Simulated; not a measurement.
# Layer-resolved density of states of 1T-ZnF₂ monolayer

The density of states of 1T-ZnF₂ monolayer, projected onto the atoms of each layer (PBE-D3(BJ), 24 × 24 k-points in the plane). Symbols along the top name the layers, the dashed line is the valence edge. The brightest or darkest 1 % of values share one colour.

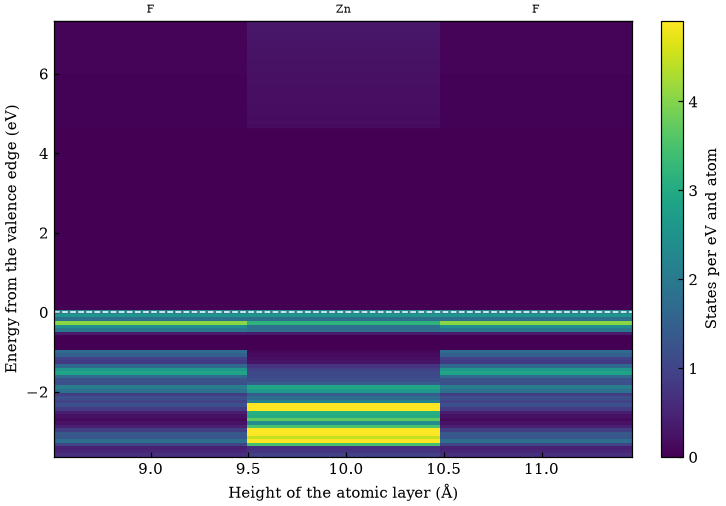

On this mesh of k-points the gap is 4.56 eV, and no layer has states in it. In the top 1 eV of the valence band the F layers at 9.0 and 11.0 Å have the most states per atom (1.41 per eV), in the lowest 1 eV of the conduction band the Zn layer at 10.0 Å (0.15). Whether such a sheet can be made isn't tested here.

Values given without a source come from calculations.

Run time: 8.6 s on 2 threads of Intel Xeon Platinum 8488C (Sapphire Rapids), shared host (SCF, bands and DOS, PBE-D3(BJ), ZnF2, 3 atoms, k-mesh 24×24×1, cutoff 420 eV).
